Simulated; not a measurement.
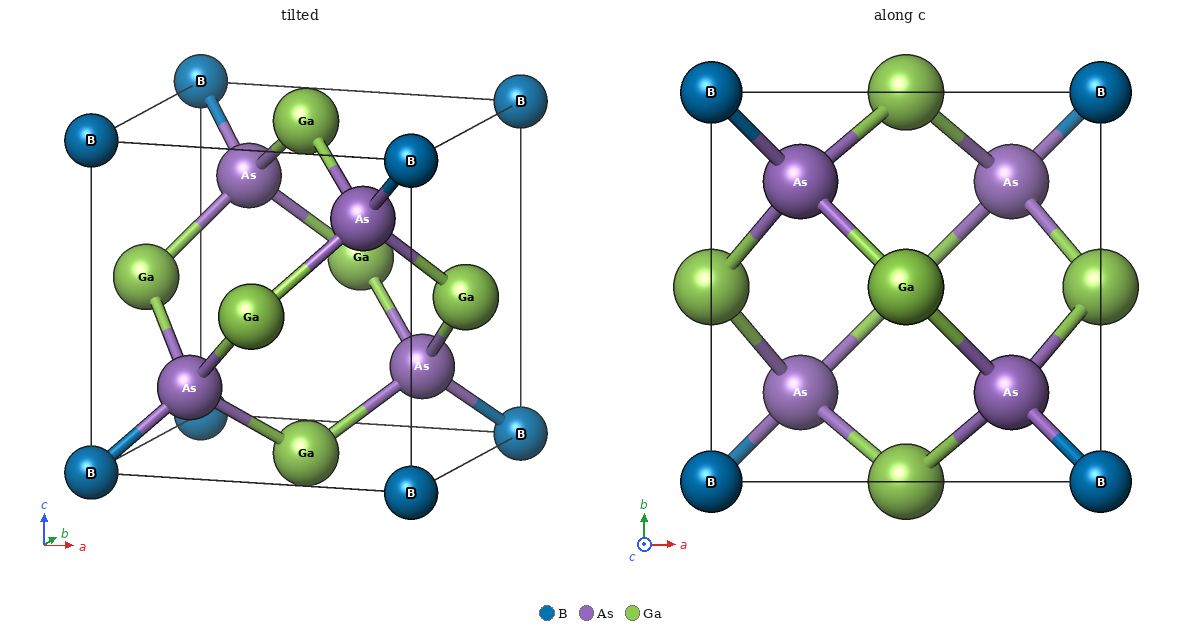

The image is a ball-and-stick drawing of a crystal, viewed slightly off an axis and along the c axis. Thin lines show the conventional unit cell, with boundary atoms drawn in all their periodic places.

Ga3BAs4, space group P-43m (No. 215), a = 5.450 Å, b = 5.450 Å, c = 5.450 Å, α = 90.00°, β = 90.00°, γ = 90.00°. Starting structure: a structure type filled with these elements by a generator (whether the compound takes this form wasn't checked). Earlier steps of the study, as a rule a relaxation of our own, may have changed the cell and positions, so they can lie some per cent off the listed ones. The program was used for an electronic-structure calculation on it.

This one geometry was computed with an electronic-structure code (DFT, plane waves, PAW) at five levels of theory: HSE06, PBE with spin-orbit coupling, PBE0, r2SCAN and PBE. It was relaxed beforehand with r2SCAN.

> Which level gives the highest pressure at this volume, and what does that say about its equilibrium volume?

Highest: PBE with spin-orbit coupling (2.7 GPa) and PBE (2.7 GPa), which points to the largest equilibrium volume. Lowest, with the smallest volume: HSE06 (0.3 GPa), PBE0 (0.1 GPa) and r2SCAN (0.0 GPa). Levels within 0.5 GPa of each other can't be told apart.

> How does the band gap change with the level of theory?

PBE with spin-orbit coupling: a gap of 0.48 eV, indirect; PBE: a gap of 0.59 eV, indirect; r2SCAN: a gap of 0.80 eV, indirect; HSE06: a gap of 1.20 eV, indirect; PBE0: a gap of 1.82 eV, indirect.

> Collect the results in a table.

| level | cutoff (eV) | k-mesh of the run's cell | gap (eV) | pressure (GPa) |
| --- | --- | --- | --- | --- |
| HSE06 | 420 | 4×4×4 | 1.20 | 0.3 |
| PBE with spin-orbit coupling | 420 | 6×6×6 | 0.48 | 2.7 |
| PBE0 | 420 | 4×4×4 | 1.82 | 0.1 |
| r2SCAN | 500 | 6×6×6 | 0.80 | 0.0 |
| PBE | 420 | 6×6×6 | 0.59 | 2.7 |

Gaps are taken on the k-mesh, the band path or extra points of each run.

Cost: 5 timed runs behind this (inputs of 8 atoms) took 4.9 to 70 s of wall time each (median 22 s), on 4 threads of Intel Xeon 6975P-C (Granite Rapids). Among them: r2SCAN single point, 4.9 s; PBE band structure, 5.5 s; PBE0 single point, 67 s; HSE06 single point, 70 s. Launch command: `dft run input.yaml --threads 4 --pin off --max-ram 6451MiB --backend cpu --events-out ev --progress --plain --runs-dir out`. The times give a sense of scale, and aren't a controlled comparison. The hosts were shared with other jobs. The program was a development build.
